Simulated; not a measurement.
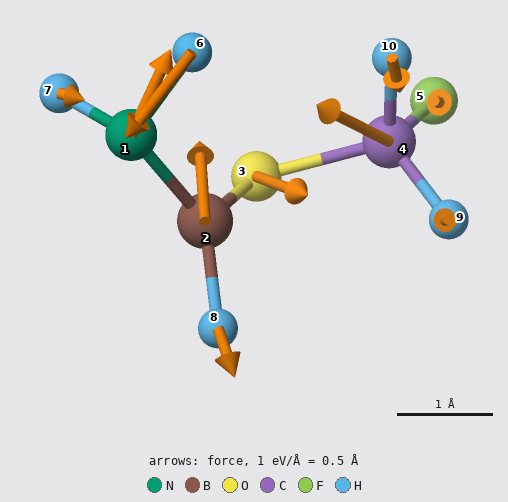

Starting geometry of CH5BFNO (coarse preliminary run) with the computed forces as orange arrows. A ball-and-stick model, seen at a tilt.

The start comes from a force field.

All numbers below come from RKS PBE-D4/def2-SVP. Set-up: force threshold 0.03 eV/Å; at most 200 steps.

Q: What follows when this structure is relaxed?

A: It isn't relaxed: the largest force vector, on C4, is 2.67 eV/Å. The final displacements follow the starting forces only in part (cosine between the two patterns 0.40). H6 moves most after the best rigid fit: 2.17 Å. Largest moves by element: H 2.17 Å, O 1.29 Å, F 0.93 Å, B 0.47 Å, N 0.34 Å, C 0.23 Å. Near-neighbour distances that change, for instance: N1–H6 1.111 → 1.018 Å, B2–O3 1.462 → 1.389 Å, O3–C4 1.450 → 1.385 Å, N1–B2 1.463 → 1.402 Å. Bond angles that change, for instance: B2–N1–H6 108.2° → 122.9°, B2–N1–H7 108.7° → 122.6°, H6–N1–H7 102.7° → 114.5°. Among other motions, groups turn about O3–C4 by about 95°, B2–O3 by about 95°. Over 20 accepted moves (21 points after the start) the energy falls by 46.6 kcal/mol. The largest force component goes from 2.6 to 0.021 eV/Å. The line search rejected the trial step at point 17 of the run, counted from 0.

Cost: the run behind this (10 atoms in its input) took 21 s (wall time) on 4 threads of Arm Neoverse V2. Launch command: `dft run in.yaml --threads 4 --pin off --events-out ev --progress --plain --max-ram 10444MiB`. The host was shared, so the time is rough. The program was a development build.
